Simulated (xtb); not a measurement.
# GFN0-xTB run of SnH4S2 (SMILES [SH][SnH2][SH])

Aim: the electronic atomisation energy of SnH4S2 at GFN0-xTB, from 4 runs. 

The calculation is run with xtb 6.7.1.

9 further runs of the same task are left out: 9 set aside as unsound or not needed.

## 1. Starting point

SnH4S2 has 7 atoms, charge 0, and is taken as a singlet. As SMILES, `[SH][SnH2][SH]`. The shape is that of a PBE0-D4/def2-TZVP optimisation. This is one conformer, not always the lowest.

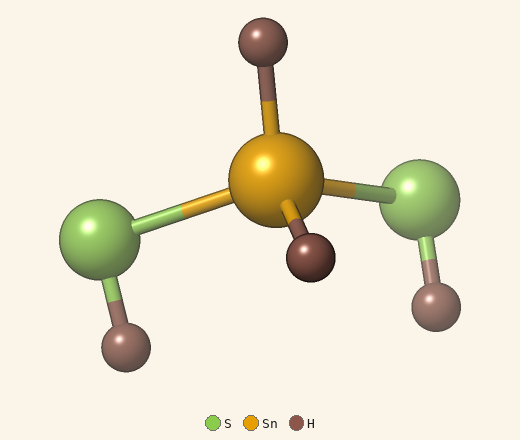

Viewed from a chosen angle; sulfur green, tin amber, hydrogen brown.

## 2. Energy and forces at GFN0-xTB

Contents of coord:

```
$coord angs
    -2.0221000    -0.4877000    -0.5195000  S
    -0.0519000     0.5622000     0.3662000  Sn
     1.5785000    -1.0436000     1.0944000  S
    -1.4800000    -0.6585000    -1.7364000  H
     0.6318000     1.5324000    -0.8565000  H
    -0.5326000     1.3989000     1.7637000  H
     1.9375000    -1.3718000    -0.1576000  H
$end
```

Launch:

```sh
$ xtb coord --grad --gfn0 > run.log 2> xtb.err
```

Output:

```text
* xtb version 6.7.1
[...]
[WARNING] Please study the warnings concerning your input carefully
-1- prog_main_parseArguments: The use of '--gfn0' is discouraged, please use '--gfn 0' next time
########################################################################
[...]
          :  # basis functions                  38          :
[...]
          :  # electrons                        20          :
[...]
 Zeroth order Hamiltonian       ...        0 min,  0.001 sec ( 10.780%)
[...]
         ::                     SUMMARY                     ::
         :::::::::::::::::::::::::::::::::::::::::::::::::::::
         :: total energy             -11.212973910081 Eh    ::
         :: gradient norm              0.022592932676 Eh/a0 ::
         :: HOMO-LUMO gap              4.589176575923 eV    ::
         ::.................................................::
         :: H0 energy                -11.233026978192 Eh    ::
         :: repulsion energy           0.039324578706 Eh    ::
         :: electrostat energy        -0.017543370376 Eh    ::
         :: -> Gsolv                   0.000000000000 Eh    ::
         ::    -> Gsasa                0.000000000000 Eh    ::
         ::    -> Gshift               0.000000000000 Eh    ::
         :: dispersion energy         -0.001728140219 Eh    ::
         :: short-range corr.          0.000000000000 Eh    ::
         :: add. restraining           0.000000000000 Eh    ::
         :: total charge               0.000000000000 e     ::
         :::::::::::::::::::::::::::::::::::::::::::::::::::::
[...]
        10        2.0000           -0.4123096             -11.2195 (HOMO)
        11                         -0.2436604              -6.6303 (LUMO)
[...]
     #   Z          covCN         q      C6AA      α(0)
     1  16 S        1.803    -0.181   146.061    20.377
     2  50 Sn       3.615     0.371   316.490    32.470
     3  16 S        1.803    -0.181   146.053    20.377
     4   1 H        0.922     0.057     2.231     2.336
     5   1 H        0.926    -0.067     4.520     3.325
     6   1 H        0.927    -0.058     4.290     3.239
     7   1 H        0.922     0.058     2.224     2.332
[...]
     #   Z sym  total        # sym  WBO       # sym  WBO       # sym  WBO
 ---------------------------------------------------------------------------
     1  16 S    2.199 --     2 Sn   0.955     4 H    0.926     3 S    0.135
     2  50 Sn   3.475 --     3 S    0.957     1 S    0.955     6 H    0.750
                             5 H    0.736
     3  16 S    2.200 --     2 Sn   0.957     7 H    0.926     1 S    0.135
     4   1 H    0.968 --     1 S    0.926
     5   1 H    0.996 --     2 Sn   0.736
     6   1 H    0.993 --     2 Sn   0.750
     7   1 H    0.968 --     3 S    0.926
 ---------------------------------------------------------------------------
[...]
          | TOTAL ENERGY              -11.212973910081 Eh   |
          | GRADIENT NORM               0.022592932676 Eh/α |
          | HOMO-LUMO GAP               4.589176575923 eV   |
           -------------------------------------------------
[...]
```

Standard error:

```text
normal termination of xtb
```

Run time: 0.068 s. Hardware: 1 thread of Intel Xeon Platinum 8259CL at 2.50GHz (Skylake/Cascade Lake), shared host.

## 3. The H atom: the energy at GFN0-xTB

Contents of geom.xyz:

```xyz
1

H      0.00000     0.00000     0.00000
```

Run the same way, it converges to -0.43814 Eh (log not shown).

## 4. The S atom: the energy at GFN0-xTB

Contents of geom.xyz:

```xyz
1

S      0.00000     0.00000     0.00000
```

Run the same way, it converges to -3.12779 Eh (log not shown).

## 5. The Sn atom: a single-point energy at GFN0-xTB

Contents of input.inp:

```
$chrg 0
$spin 2
$end
```

Contents of start.xyz:

```xyz
1

Sn     0.000000     0.000000     0.000000
```

Run the same way, it converges to -2.16410 Eh (log not shown).

## 6. Summary of results

At GFN0-xTB:

```
                                quantity         value
                  molecule: total energy  -11.21297 Eh
                 molecule: dipole moment        2.68 D
                   molecule: HOMO energy     -11.22 eV
                   molecule: LUMO energy      -6.63 eV
                 molecule: HOMO–LUMO gap       4.59 eV
             molecule: dispersion energy  -4.54 kJ/mol
      molecule: largest force on an atom    0.553 eV/Å
molecule: mean polarisability (D4 model)    84.5 bohr³
                    H atom: total energy   -0.43814 Eh
                   H atom: dipole moment        0.00 D
     H atom: HOMO energy (partly filled)     -11.92 eV
  H atom: mean polarisability (D4 model)     5.0 bohr³
                    S atom: total energy   -3.12779 Eh
                   S atom: dipole moment        0.00 D
     S atom: HOMO energy (partly filled)     -11.19 eV
                     S atom: LUMO energy      -0.84 eV
  S atom: mean polarisability (D4 model)    19.6 bohr³
                   Sn atom: total energy   -2.16410 Eh
                  Sn atom: dipole moment        0.00 D
    Sn atom: HOMO energy (partly filled)      -8.83 eV
                    Sn atom: LUMO energy      -8.83 eV
 Sn atom: mean polarisability (D4 model)    57.3 bohr³
           electronic atomisation energy     28.320 eV
```

The method runs without spin polarisation, so open shells lack the exchange term that lowers high spin: such energies come out too high. The largest force (molecule) is 0.55 eV/Å: the shape isn't a stationary point for this species at this level. Taking the molecule apart into free atoms costs 28.32 eV (653 kcal/mol), before zero-point energy and without spin-orbit coupling. Tight-binding and semi-empirical models aren't fitted to free atoms, so this value can be far from the true one.
